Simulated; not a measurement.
**Molecular dynamics, with input and output: GeSiH$_{6}$ClF (part 1 of 4)**

The run: molecular dynamics of GeSiH$_{6}$ClF. Method and program: RKS PBE0-D4/def2-SVP.

It belongs to a series of runs on one base structure; here: dynamics from the highest image of the converged band. Figures and captions count atoms from 1; the log counts them from 0 in places.

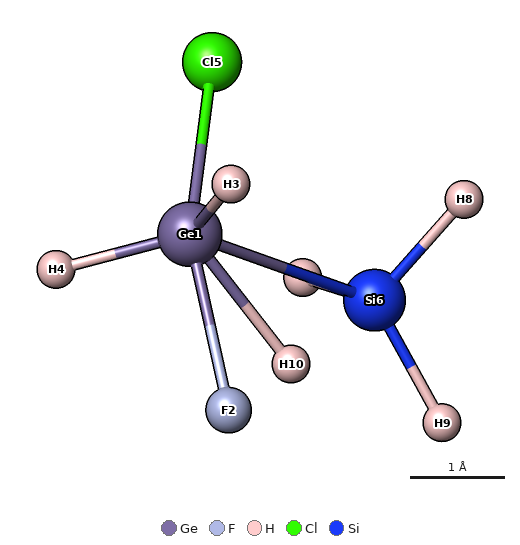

The starting structure (ball-and-stick view, seen at a tilt; atoms are numbered from 1 in the order of the input). Sticks mark near contacts.

**Input file**
```yaml
crystal:
  periodic: [false, false, false]
  atoms:
    - { symbol: Ge, position_ang: [0.089013, -0.086743, -0.016999] }
    - { symbol: F, position_ang: [0.596118, 0.462693, 1.842983] }
    - { symbol: H, position_ang: [1.197154, 0.770148, -0.616923] }
    - { symbol: H, position_ang: [-1.347583, 0.376536, 0.192227] }
    - { symbol: Cl, position_ang: [-0.214162, -1.544978, -1.680891] }
    - { symbol: Si, position_ang: [0.824123, -2.479638, 1.121181] }
    - { symbol: H, position_ang: [-0.456167, -3.197364, 0.897256] }
    - { symbol: H, position_ang: [1.898623, -2.820616, 0.154706] }
    - { symbol: H, position_ang: [1.304274, -2.717049, 2.521258] }
    - { symbol: H, position_ang: [0.691008, -0.797091, 1.543799] }
basis:
  gaussian: { orbitals: def2-SVP }
hamiltonian:
  xc: pbe0
  dispersion: d4
md:
  timestep: 0.5
  n_steps: 200
  ensemble: nve
  temperature: 100.0
  initial_velocities: maxwell_boltzmann
  seed: 2521
```

Hardware: 4 threads of Arm Neoverse V1, 24 GiB of memory available, shared host.

Launched with:
```bash
dft run input.yaml --threads 4 --pin off --max-ram 5120MiB --backend cpu --events-out ev --progress --plain --runs-dir out
```

**What the program printed**
```
Engine: dft, aarch64-unknown-linux-gnu
Functional definition: PBE0
  parameter a = 0.25
  parameter kappa = 0.804
  parameter beta = 0.06672455060314922
  exchange = (1 - a)*pbe_x(kappa = kappa, mu = beta*pi^2/3) + a*exact_x
  correlation = pbe_c(beta = beta)
1151 factors; integrals over basis functions are off by at most 3.8e-4 eV
mean field evaluation 1: about -79697.4347 eV, gradient 3.5e1 eV
mean field evaluation 2: about -79692.3423 eV, gradient 6.7e1 eV
mean field evaluation 4: about -79699.3652 eV, gradient 2.5e0 eV
mean field evaluation 8: about -79699.3868 eV, gradient 6.3e-2 eV
mean field -79699.38685587 eV, -2928.8984447686 hartree, gradient 2.8e-5 eV, S^2 0.000000; 0 other end points of the search recorded, 0 dependent functions left out
the calculation of the forces begins
reference -79699.38688222 eV, -2928.8984457368 hartree; 39, 39 occupied and 73, 73 virtual orbitals, 1151 factors
md step     0: t =     0.00 fs  T =   100.0 K  F+E_penalty+E_count = -79699.58616867 eV  E_kin = 0.103408 eV  conserved = -79699.48276067 eV  (26 SCF iters)
these checks for a lower state are left out or cut short: starts, cluster_reference, orbital_swaps, neighbouring_geometries, increment
1151 factors; integrals over basis functions are off by at most 3.8e-4 eV
mean field evaluation 16: about -79699.3734 eV, gradient 5.3e-1 eV
mean field -79699.38619840 eV, -2928.8984206071 hartree, gradient 1.7e-5 eV, S^2 0.000000; 0 other end points of the search recorded, 0 dependent functions left out
the calculation of the forces begins
reference -79699.38622472 eV, -2928.8984215741 hartree; 39, 39 occupied and 73, 73 virtual orbitals, 1151 factors
md step     1: t =     0.50 fs  T =    99.5 K  F+E_penalty+E_count = -79699.58565413 eV  E_kin = 0.102898 eV  conserved = -79699.48275630 eV  (25 SCF iters)
[... from here on the SCF iterations and repeated set-up lines of each step are left out, up to the last step ...]
md step     2: t =     1.00 fs  T =    98.1 K  F+E_penalty+E_count = -79699.58417261 eV  E_kin = 0.101429 eV  conserved = -79699.48274394 eV  (25 SCF iters)
md step     3: t =     1.50 fs  T =    95.9 K  F+E_penalty+E_count = -79699.58191959 eV  E_kin = 0.099195 eV  conserved = -79699.48272470 eV  (25 SCF iters)
md step     4: t =     2.00 fs  T =    93.3 K  F+E_penalty+E_count = -79699.57919713 eV  E_kin = 0.096496 eV  conserved = -79699.48270161 eV  (25 SCF iters)
md step     5: t =     2.50 fs  T =    90.6 K  F+E_penalty+E_count = -79699.57637409 eV  E_kin = 0.093697 eV  conserved = -79699.48267683 eV  (25 SCF iters)
md step     6: t =     3.00 fs  T =    88.2 K  F+E_penalty+E_count = -79699.57384177 eV  E_kin = 0.091188 eV  conserved = -79699.48265370 eV  (25 SCF iters)
md step     7: t =     3.50 fs  T =    86.4 K  F+E_penalty+E_count = -79699.57196572 eV  E_kin = 0.089331 eV  conserved = -79699.48263472 eV  (25 SCF iters)
md step     8: t =     4.00 fs  T =    85.5 K  F+E_penalty+E_count = -79699.57104881 eV  E_kin = 0.088428 eV  conserved = -79699.48262066 eV  (25 SCF iters)
md step     9: t =     4.50 fs  T =    85.8 K  F+E_penalty+E_count = -79699.57131486 eV  E_kin = 0.088703 eV  conserved = -79699.48261141 eV  (25 SCF iters)
md step    10: t =     5.00 fs  T =    87.3 K  F+E_penalty+E_count = -79699.57291333 eV  E_kin = 0.090308 eV  conserved = -79699.48260504 eV  (31 SCF iters)
md step    11: t =     5.50 fs  T =    90.3 K  F+E_penalty+E_count = -79699.57594739 eV  E_kin = 0.093348 eV  conserved = -79699.48259894 eV  (30 SCF iters)
md step    12: t =     6.00 fs  T =    94.7 K  F+E_penalty+E_count = -79699.58051606 eV  E_kin = 0.097925 eV  conserved = -79699.48259105 eV  (30 SCF iters)
md step    13: t =     6.50 fs  T =   100.7 K  F+E_penalty+E_count = -79699.58675672 eV  E_kin = 0.104178 eV  conserved = -79699.48257880 eV  (30 SCF iters)
md step    14: t =     7.00 fs  T =   108.6 K  F+E_penalty+E_count = -79699.59488026 eV  E_kin = 0.112318 eV  conserved = -79699.48256267 eV  (30 SCF iters)
md step    15: t =     7.50 fs  T =   118.6 K  F+E_penalty+E_count = -79699.60517434 eV  E_kin = 0.122630 eV  conserved = -79699.48254479 eV  (30 SCF iters)
md step    16: t =     8.00 fs  T =   131.0 K  F+E_penalty+E_count = -79699.61797035 eV  E_kin = 0.135437 eV  conserved = -79699.48253323 eV  (30 SCF iters)
md step    17: t =     8.50 fs  T =   146.0 K  F+E_penalty+E_count = -79699.63354660 eV  E_kin = 0.151007 eV  conserved = -79699.48253965 eV  (29 SCF iters)
md step    18: t =     9.00 fs  T =   163.8 K  F+E_penalty+E_count = -79699.65196566 eV  E_kin = 0.169386 eV  conserved = -79699.48258010 eV  (26 SCF iters)
md step    19: t =     9.50 fs  T =   183.9 K  F+E_penalty+E_count = -79699.67284473 eV  E_kin = 0.190170 eV  conserved = -79699.48267521 eV  (27 SCF iters)
md step    20: t =    10.00 fs  T =   205.3 K  F+E_penalty+E_count = -79699.69508941 eV  E_kin = 0.212248 eV  conserved = -79699.48284103 eV  (26 SCF iters)
md step    21: t =    10.50 fs  T =   225.9 K  F+E_penalty+E_count = -79699.71671551 eV  E_kin = 0.233643 eV  conserved = -79699.48307204 eV  (26 SCF iters)
md step    22: t =    11.00 fs  T =   243.4 K  F+E_penalty+E_count = -79699.73500892 eV  E_kin = 0.251695 eV  conserved = -79699.48331402 eV  (25 SCF iters)
md step    23: t =    11.50 fs  T =   255.2 K  F+E_penalty+E_count = -79699.74739321 eV  E_kin = 0.263948 eV  conserved = -79699.48344473 eV  (26 SCF iters)
md step    24: t =    12.00 fs  T =   261.0 K  F+E_penalty+E_count = -79699.75322027 eV  E_kin = 0.269915 eV  conserved = -79699.48330479 eV  (26 SCF iters)
md step    25: t =    12.50 fs  T =   264.1 K  F+E_penalty+E_count = -79699.75591578 eV  E_kin = 0.273089 eV  conserved = -79699.48282701 eV  (26 SCF iters)
md step    26: t =    13.00 fs  T =   272.1 K  F+E_penalty+E_count = -79699.76356324 eV  E_kin = 0.281351 eV  conserved = -79699.48221218 eV  (25 SCF iters)
md step    27: t =    13.50 fs  T =   293.7 K  F+E_penalty+E_count = -79699.78564227 eV  E_kin = 0.303734 eV  conserved = -79699.48190794 eV  (26 SCF iters)
md step    28: t =    14.00 fs  T =   333.0 K  F+E_penalty+E_count = -79699.82655135 eV  E_kin = 0.344309 eV  conserved = -79699.48224284 eV  (26 SCF iters)
md step    29: t =    14.50 fs  T =   384.9 K  F+E_penalty+E_count = -79699.88110167 eV  E_kin = 0.398037 eV  conserved = -79699.48306446 eV  (26 SCF iters)
md step    30: t =    15.00 fs  T =   438.0 K  F+E_penalty+E_count = -79699.93681625 eV  E_kin = 0.452945 eV  conserved = -79699.48387113 eV  (26 SCF iters)
md step    31: t =    15.50 fs  T =   480.6 K  F+E_penalty+E_count = -79699.98120927 eV  E_kin = 0.496944 eV  conserved = -79699.48426498 eV  (26 SCF iters, 3 dispersion substeps)
md step    32: t =    16.00 fs  T =   506.4 K  F+E_penalty+E_count = -79700.00779843 eV  E_kin = 0.523619 eV  conserved = -79699.48417964 eV  (25 SCF iters, 3 dispersion substeps)
md step    33: t =    16.50 fs  T =   516.0 K  F+E_penalty+E_count = -79700.01740745 eV  E_kin = 0.533632 eV  conserved = -79699.48377531 eV  (26 SCF iters, 3 dispersion substeps)
md step    34: t =    17.00 fs  T =   515.2 K  F+E_penalty+E_count = -79700.01598752 eV  E_kin = 0.532737 eV  conserved = -79699.48325080 eV  (26 SCF iters, 3 dispersion substeps)
md step    35: t =    17.50 fs  T =   511.4 K  F+E_penalty+E_count = -79700.01162200 eV  E_kin = 0.528873 eV  conserved = -79699.48274886 eV  (26 SCF iters, 3 dispersion substeps)
md step    36: t =    18.00 fs  T =   512.4 K  F+E_penalty+E_count = -79700.01222842 eV  E_kin = 0.529877 eV  conserved = -79699.48235100 eV  (25 SCF iters, 3 dispersion substeps)
md step    37: t =    18.50 fs  T =   524.2 K  F+E_penalty+E_count = -79700.02415096 eV  E_kin = 0.542043 eV  conserved = -79699.48210826 eV  (25 SCF iters, 3 dispersion substeps)
md step    38: t =    19.00 fs  T =   550.4 K  F+E_penalty+E_count = -79700.05124737 eV  E_kin = 0.569174 eV  conserved = -79699.48207307 eV  (26 SCF iters, 3 dispersion substeps)
md step    39: t =    19.50 fs  T =   591.6 K  F+E_penalty+E_count = -79700.09403901 eV  E_kin = 0.611728 eV  conserved = -79699.48231127 eV  (25 SCF iters, 3 dispersion substeps)
md step    40: t =    20.00 fs  T =   643.9 K  F+E_penalty+E_count = -79700.14875500 eV  E_kin = 0.665869 eV  conserved = -79699.48288550 eV  (26 SCF iters, 3 dispersion substeps)
md step    41: t =    20.50 fs  T =   699.0 K  F+E_penalty+E_count = -79700.20658588 eV  E_kin = 0.722804 eV  conserved = -79699.48378238 eV  (25 SCF iters, 3 dispersion substeps)
md step    42: t =    21.00 fs  T =   744.1 K  F+E_penalty+E_count = -79700.25428040 eV  E_kin = 0.769504 eV  conserved = -79699.48477670 eV  (25 SCF iters, 3 dispersion substeps)
md step    43: t =    21.50 fs  T =   766.6 K  F+E_penalty+E_count = -79700.27805496 eV  E_kin = 0.792747 eV  conserved = -79699.48530808 eV  (26 SCF iters, 3 dispersion substeps)
md step    44: t =    22.00 fs  T =   761.5 K  F+E_penalty+E_count = -79700.27217096 eV  E_kin = 0.787499 eV  conserved = -79699.48467227 eV  (25 SCF iters, 3 dispersion substeps)
md step    45: t =    22.50 fs  T =   740.5 K  F+E_penalty+E_count = -79700.24858315 eV  E_kin = 0.765759 eV  conserved = -79699.48282407 eV  (25 SCF iters, 3 dispersion substeps)
md step    46: t =    23.00 fs  T =   730.0 K  F+E_penalty+E_count = -79700.23596437 eV  E_kin = 0.754836 eV  conserved = -79699.48112879 eV  (25 SCF iters, 3 dispersion substeps)
md step    47: t =    23.50 fs  T =   752.3 K  F+E_penalty+E_count = -79700.25927788 eV  E_kin = 0.777976 eV  conserved = -79699.48130191 eV  (25 SCF iters, 3 dispersion substeps)
md step    48: t =    24.00 fs  T =   805.3 K  F+E_penalty+E_count = -79700.31594850 eV  E_kin = 0.832748 eV  conserved = -79699.48320031 eV  (25 SCF iters, 3 dispersion substeps)
md step    49: t =    24.50 fs  T =   863.5 K  F+E_penalty+E_count = -79700.37792168 eV  E_kin = 0.892913 eV  conserved = -79699.48500871 eV  (25 SCF iters, 3 dispersion substeps)
md step    50: t =    25.00 fs  T =   901.0 K  F+E_penalty+E_count = -79700.41716935 eV  E_kin = 0.931677 eV  conserved = -79699.48549226 eV  (25 SCF iters, 3 dispersion substeps)
md step    51: t =    25.50 fs  T =   908.7 K  F+E_penalty+E_count = -79700.42452439 eV  E_kin = 0.939720 eV  conserved = -79699.48480424 eV  (25 SCF iters, 3 dispersion substeps)
md step    52: t =    26.00 fs  T =   894.8 K  F+E_penalty+E_count = -79700.40895744 eV  E_kin = 0.925294 eV  conserved = -79699.48366353 eV  (25 SCF iters, 3 dispersion substeps)
md step    53: t =    26.50 fs  T =   875.0 K  F+E_penalty+E_count = -79700.38740584 eV  E_kin = 0.904781 eV  conserved = -79699.48262450 eV  (26 SCF iters, 3 dispersion substeps)
md step    54: t =    27.00 fs  T =   864.6 K  F+E_penalty+E_count = -79700.37602584 eV  E_kin = 0.894083 eV  conserved = -79699.48194271 eV  (26 SCF iters, 3 dispersion substeps)
md step    55: t =    27.50 fs  T =   874.2 K  F+E_penalty+E_count = -79700.38570313 eV  E_kin = 0.904005 eV  conserved = -79699.48169775 eV  (26 SCF iters, 3 dispersion substeps)
md step    56: t =    28.00 fs  T =   907.6 K  F+E_penalty+E_count = -79700.42039567 eV  E_kin = 0.938480 eV  conserved = -79699.48191591 eV  (26 SCF iters, 3 dispersion substeps)
md step    57: t =    28.50 fs  T =   961.2 K  F+E_penalty+E_count = -79700.47658612 eV  E_kin = 0.993977 eV  conserved = -79699.48260907 eV  (25 SCF iters, 3 dispersion substeps)
md step    58: t =    29.00 fs  T =  1024.6 K  F+E_penalty+E_count = -79700.54326626 eV  E_kin = 1.059545 eV  conserved = -79699.48372105 eV  (25 SCF iters, 3 dispersion substeps)
md step    59: t =    29.50 fs  T =  1081.5 K  F+E_penalty+E_count = -79700.60329004 eV  E_kin = 1.118309 eV  conserved = -79699.48498054 eV  (26 SCF iters, 3 dispersion substeps)
md step    60: t =    30.00 fs  T =  1114.5 K  F+E_penalty+E_count = -79700.63822221 eV  E_kin = 1.152481 eV  conserved = -79699.48574142 eV  (25 SCF iters, 3 dispersion substeps)
md step    61: t =    30.50 fs  T =  1115.4 K  F+E_penalty+E_count = -79700.63851765 eV  E_kin = 1.153370 eV  conserved = -79699.48514751 eV  (26 SCF iters, 3 dispersion substeps)
md step    62: t =    31.00 fs  T =  1095.2 K  F+E_penalty+E_count = -79700.61555738 eV  E_kin = 1.132512 eV  conserved = -79699.48304547 eV  (25 SCF iters, 3 dispersion substeps)
md step    63: t =    31.50 fs  T =  1084.0 K  F+E_penalty+E_count = -79700.60195602 eV  E_kin = 1.120970 eV  conserved = -79699.48098608 eV  (25 SCF iters, 3 dispersion substeps)
md step    64: t =    32.00 fs  T =  1109.2 K  F+E_penalty+E_count = -79700.62804626 eV  E_kin = 1.146960 eV  conserved = -79699.48108594 eV  (25 SCF iters, 3 dispersion substeps)
md step    65: t =    32.50 fs  T =  1169.2 K  F+E_penalty+E_count = -79700.69234117 eV  E_kin = 1.209090 eV  conserved = -79699.48325132 eV  (25 SCF iters, 3 dispersion substeps)
md step    66: t =    33.00 fs  T =  1235.4 K  F+E_penalty+E_count = -79700.76283029 eV  E_kin = 1.277522 eV  conserved = -79699.48530832 eV  (25 SCF iters, 3 dispersion substeps)
md step    67: t =    33.50 fs  T =  1278.1 K  F+E_penalty+E_count = -79700.80743162 eV  E_kin = 1.321627 eV  conserved = -79699.48580473 eV  (25 SCF iters, 3 dispersion substeps)
md step    68: t =    34.00 fs  T =  1287.4 K  F+E_penalty+E_count = -79700.81624891 eV  E_kin = 1.331274 eV  conserved = -79699.48497501 eV  (25 SCF iters, 3 dispersion substeps)
md step    69: t =    34.50 fs  T =  1273.0 K  F+E_penalty+E_count = -79700.80004337 eV  E_kin = 1.316357 eV  conserved = -79699.48368598 eV  (25 SCF iters, 3 dispersion substeps)
md step    70: t =    35.00 fs  T =  1252.6 K  F+E_penalty+E_count = -79700.77789499 eV  E_kin = 1.295322 eV  conserved = -79699.48257274 eV  (25 SCF iters, 3 dispersion substeps)
md step    71: t =    35.50 fs  T =  1242.8 K  F+E_penalty+E_count = -79700.76708476 eV  E_kin = 1.285174 eV  conserved = -79699.48191101 eV  (25 SCF iters, 3 dispersion substeps)
md step    72: t =    36.00 fs  T =  1253.7 K  F+E_penalty+E_count = -79700.77815624 eV  E_kin = 1.296377 eV  conserved = -79699.48177883 eV  (25 SCF iters, 3 dispersion substeps)
md step    73: t =    36.50 fs  T =  1287.2 K  F+E_penalty+E_count = -79700.81324623 eV  E_kin = 1.331055 eV  conserved = -79699.48219110 eV  (25 SCF iters, 3 dispersion substeps)
md step    74: t =    37.00 fs  T =  1337.1 K  F+E_penalty+E_count = -79700.86575020 eV  E_kin = 1.382619 eV  conserved = -79699.48313076 eV  (25 SCF iters, 3 dispersion substeps)
md step    75: t =    37.50 fs  T =  1389.1 K  F+E_penalty+E_count = -79700.92090506 eV  E_kin = 1.436449 eV  conserved = -79699.48445653 eV  (25 SCF iters, 3 dispersion substeps)
md step    76: t =    38.00 fs  T =  1424.4 K  F+E_penalty+E_count = -79700.95865589 eV  E_kin = 1.472943 eV  conserved = -79699.48571255 eV  (25 SCF iters, 3 dispersion substeps)
md step    77: t =    38.50 fs  T =  1426.7 K  F+E_penalty+E_count = -79700.96138735 eV  E_kin = 1.475357 eV  conserved = -79699.48603050 eV  (25 SCF iters, 3 dispersion substeps)
md step    78: t =    39.00 fs  T =  1395.0 K  F+E_penalty+E_count = -79700.92710784 eV  E_kin = 1.442496 eV  conserved = -79699.48461214 eV  (25 SCF iters, 3 dispersion substeps)
md step    79: t =    39.50 fs  T =  1351.7 K  F+E_penalty+E_count = -79700.87974888 eV  E_kin = 1.397722 eV  conserved = -79699.48202669 eV  (25 SCF iters, 3 dispersion substeps)
md step    80: t =    40.00 fs  T =  1332.6 K  F+E_penalty+E_count = -79700.85861749 eV  E_kin = 1.378003 eV  conserved = -79699.48061402 eV  (25 SCF iters, 3 dispersion substeps)
md step    81: t =    40.50 fs  T =  1356.3 K  F+E_penalty+E_count = -79700.88445207 eV  E_kin = 1.402528 eV  conserved = -79699.48192449 eV  (25 SCF iters, 3 dispersion substeps)
md step    82: t =    41.00 fs  T =  1405.7 K  F+E_penalty+E_count = -79700.93806483 eV  E_kin = 1.453577 eV  conserved = -79699.48448814 eV  (26 SCF iters, 3 dispersion substeps)
md step    83: t =    41.50 fs  T =  1445.4 K  F+E_penalty+E_count = -79700.98057342 eV  E_kin = 1.494638 eV  conserved = -79699.48593501 eV  (26 SCF iters, 3 dispersion substeps)
md step    84: t =    42.00 fs  T =  1452.6 K  F+E_penalty+E_count = -79700.98769557 eV  E_kin = 1.502063 eV  conserved = -79699.48563248 eV  (25 SCF iters, 3 dispersion substeps)
md step    85: t =    42.50 fs  T =  1428.2 K  F+E_penalty+E_count = -79700.96119389 eV  E_kin = 1.476832 eV  conserved = -79699.48436234 eV  (25 SCF iters, 3 dispersion substeps)
md step    86: t =    43.00 fs  T =  1388.5 K  F+E_penalty+E_count = -79700.91887750 eV  E_kin = 1.435867 eV  conserved = -79699.48301085 eV  (29 SCF iters, 3 dispersion substeps)
md step    87: t =    43.50 fs  T =  1353.0 K  F+E_penalty+E_count = -79700.88118656 eV  E_kin = 1.399131 eV  conserved = -79699.48205531 eV  (29 SCF iters, 3 dispersion substeps)
md step    88: t =    44.00 fs  T =  1335.9 K  F+E_penalty+E_count = -79700.86311512 eV  E_kin = 1.381459 eV  conserved = -79699.48165608 eV  (30 SCF iters, 3 dispersion substeps)
md step    89: t =    44.50 fs  T =  1343.4 K  F+E_penalty+E_count = -79700.87104580 eV  E_kin = 1.389200 eV  conserved = -79699.48184578 eV  (29 SCF iters, 3 dispersion substeps)
md step    90: t =    45.00 fs  T =  1372.5 K  F+E_penalty+E_count = -79700.90194084 eV  E_kin = 1.419322 eV  conserved = -79699.48261842 eV  (29 SCF iters, 3 dispersion substeps)
md step    91: t =    45.50 fs  T =  1411.6 K  F+E_penalty+E_count = -79700.94358708 eV  E_kin = 1.459703 eV  conserved = -79699.48388436 eV  (29 SCF iters, 3 dispersion substeps)
md step    92: t =    46.00 fs  T =  1442.1 K  F+E_penalty+E_count = -79700.97656807 eV  E_kin = 1.491265 eV  conserved = -79699.48530286 eV  (27 SCF iters, 3 dispersion substeps)
md step    93: t =    46.50 fs  T =  1445.0 K  F+E_penalty+E_count = -79700.98036844 eV  E_kin = 1.494273 eV  conserved = -79699.48609567 eV  (27 SCF iters, 3 dispersion substeps)
md step    94: t =    47.00 fs  T =  1412.2 K  F+E_penalty+E_count = -79700.94565283 eV  E_kin = 1.460377 eV  conserved = -79699.48527621 eV  (27 SCF iters, 3 dispersion substeps)
md step    95: t =    47.50 fs  T =  1358.9 K  F+E_penalty+E_count = -79700.88797704 eV  E_kin = 1.405176 eV  conserved = -79699.48280143 eV  (29 SCF iters, 3 dispersion substeps)
md step    96: t =    48.00 fs  T =  1320.3 K  F+E_penalty+E_count = -79700.84595454 eV  E_kin = 1.365294 eV  conserved = -79699.48066016 eV  (28 SCF iters, 3 dispersion substeps)
md step    97: t =    48.50 fs  T =  1325.0 K  F+E_penalty+E_count = -79700.85130450 eV  E_kin = 1.370145 eV  conserved = -79699.48115920 eV  (22 SCF iters, 3 dispersion substeps)
md step    98: t =    49.00 fs  T =  1366.4 K  F+E_penalty+E_count = -79700.89673692 eV  E_kin = 1.413011 eV  conserved = -79699.48372599 eV  (28 SCF iters, 3 dispersion substeps)
md step    99: t =    49.50 fs  T =  1410.0 K  F+E_penalty+E_count = -79700.94379053 eV  E_kin = 1.458028 eV  conserved = -79699.48576248 eV  (28 SCF iters, 3 dispersion substeps)
md step   100: t =    50.00 fs  T =  1425.1 K  F+E_penalty+E_count = -79700.95963320 eV  E_kin = 1.473676 eV  conserved = -79699.48595675 eV  (28 SCF iters, 3 dispersion substeps)
md step   101: t =    50.50 fs  T =  1405.4 K  F+E_penalty+E_count = -79700.93809569 eV  E_kin = 1.453251 eV  conserved = -79699.48484438 eV  (25 SCF iters, 3 dispersion substeps)
```

Timing: the PBE0-D4/def2-SVP dynamics run behind this (10 atoms in its input) took 6.4 min on 4 threads of Arm Neoverse V1. The machine was shared, and the program was a development build.
